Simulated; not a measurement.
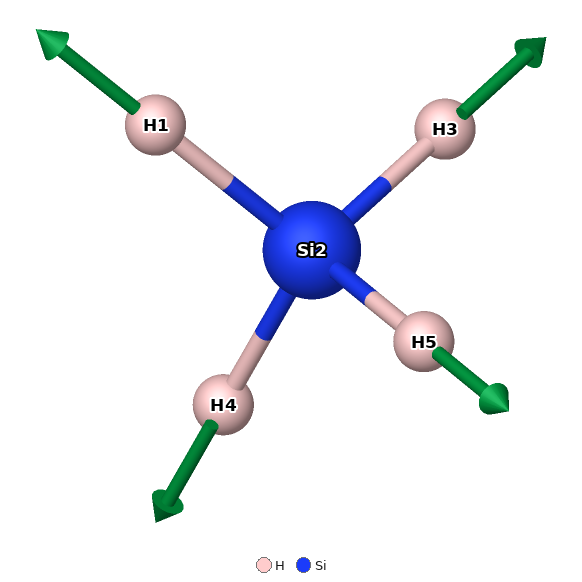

The arrows show one normal mode. Harmonic vibrations computed with RKS PBE0-D4/def2-TZVP at a stationary point of the same level.

### Describe the motion.

Mostly in-phase stretching of 4 Si–H bonds.

### Estimate its harmonic wavenumber.

2235 cm⁻¹; it is mode 6 of 9 counted from the lowest.

Cost: the PBE0-D4/def2-TZVP vibrational analysis behind this (5 atoms in its input) took 3.1 s (wall time) on 4 threads (processor not recorded). The program was a development build.
